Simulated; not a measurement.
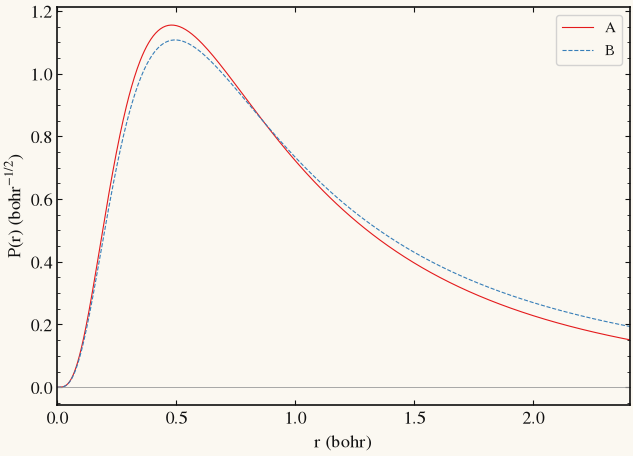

The ytterbium ion Yb⁺ in [Xe] 4f14 6s1 was computed with two values of the speed of light (atomic units): c = 102.777; c = 171.295. Level of theory: Dirac Kohn-Sham, LDA (Slater exchange, Perdew-Wang correlation), spin-unpolarised, spherical densities, point nucleus. Computed with the in-house radial solver.

The plot shows P(r) = r R(r) of the 4f7/2 orbital in both runs (large components where relativistic).

**Which curve belongs to which run?**

A is c = 171.295 (⟨r⟩ = 0.776 bohr, eigenvalue −11.1 eV); B is c = 102.777 (⟨r⟩ = 0.859 bohr, eigenvalue −6.38 eV).

Run times: of two timed runs behind this, the shorter took 0.17 s of wall time and the longer 0.19 s, on one thread (processor not recorded).
